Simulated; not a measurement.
# CoFe/ZnS/CoFe: predicting the conductance of a thicker barrier

Set-up. Plane waves with PAW datasets, PBE. Interfaces are relaxed in a short slab (with D3(BJ) where the barrier is layered), set between ideal electrode layers that go on as semi-infinite leads, and the zero-bias conductance G at 300 K comes from T(E) on a typed mesh. The error is the largest of the program's estimates from energy step, mesh, the leads' potential steps and neutrality; its separate bound for narrow resonances between the energies solved isn't counted and can be far larger. The lower electrode is CoFe (B2 001 sqrt2 x sqrt2), the upper CoFe (B2 001 sqrt2 x sqrt2) and the barrier ZnS (zinc blende 001), on a net of side 4.016 Å; d is the distance between the electrodes' last planes. The runs are spin-polarised, with magnetic electrodes parallel.

What is known so far:

```tsv
planes in the barrier	d (Å)	G (S/m²)	error (%)	lead step (meV)
4	6.87	5.97e13	54	62
6	9.44	1.94e13	24	27
8	12.00	6.75e12	24	27
```

Q: A further run has 10 planes, d = 14.56 Å. Fit G ∝ exp(−βd) to the rows shown and predict its conductance.

Working: Take y = ln G: 31.72, 30.59 and 29.54. The means are d = 9.44 Å and y = 30.62; Σ(Δd Δy) = −5.59 and Σ(Δd)² = 13.16, so the slope is −0.425 Å⁻¹ (β = 0.425 Å⁻¹). At d = 14.56 Å, y = 30.62 − 0.425 × 5.12 = 28.44, or G = 2.25e12 S/m².

**The withheld run.** The run gave 2.63e12 S/m², with an error estimate of 45 % and a lead step of 62 meV. The prediction is 0.856 times that, too low by 14 %. That lies within the runs' own error estimates, carried through the fit.

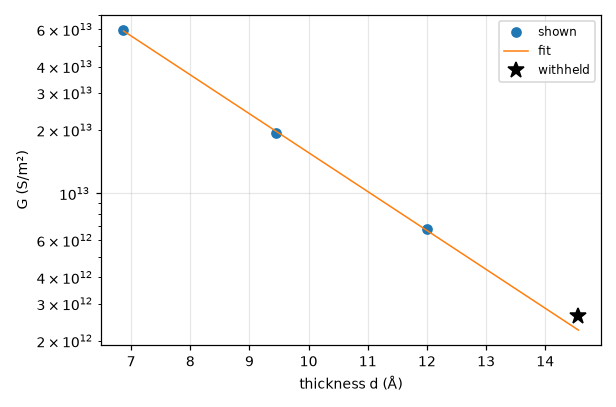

Fit and withheld run.

Caveats: The interfaces are ideal, one cell wide, strained to a common net and relaxed from one registry with their symmetry kept. PBE's gaps are too small, so true decay constants are likely larger where the Fermi level lies deep in a gap. No spin-orbit coupling, phonons, disorder or image charges enter. The rows shown are chosen by tests on error estimates (under 100 to 120 %), lead steps (under 150 meV, though the program warns over 25), intact interfaces and, for fits, a steady trend in the rows shown; the data set holds 414 series of this kind, and not all pass.

Wall times in the study that this comes from, which may hold more runs than are used here (PBE, spin-polarised, cutoff 420 eV), all on 1 × NVIDIA GB200 with 8 threads of Arm Neoverse V2, shared host:

| run | formula | atoms | k-mesh | wall time |
| --- | --- | --- | --- | --- |
| cell relaxation | FeCo | 4 | 8×8×11 | 6.5 s |
| relaxation of atoms | Zn3Fe8Co8S3 | 22 | 6×6×1 | 23 s |
| SCF and transmission | ZnFe12Co14S | 56 | 8×8×1 | 4.3 min |
| SCF and transmission | Zn3Fe24Co28S3 | 58 | 8×8×1 | 4.5 min |
| SCF and transmission | ZnFe6Co7S | 60 | 8×8×1 | 4.7 min |
| SCF and transmission | Zn5Fe24Co28S5 | 62 | 8×8×1 | 4.8 min |

[Logs are printed without paths, hosts, clocks, repeated set-up lines and the standing remarks that a program may print on its own settings, such as how far it seeks lower states.]
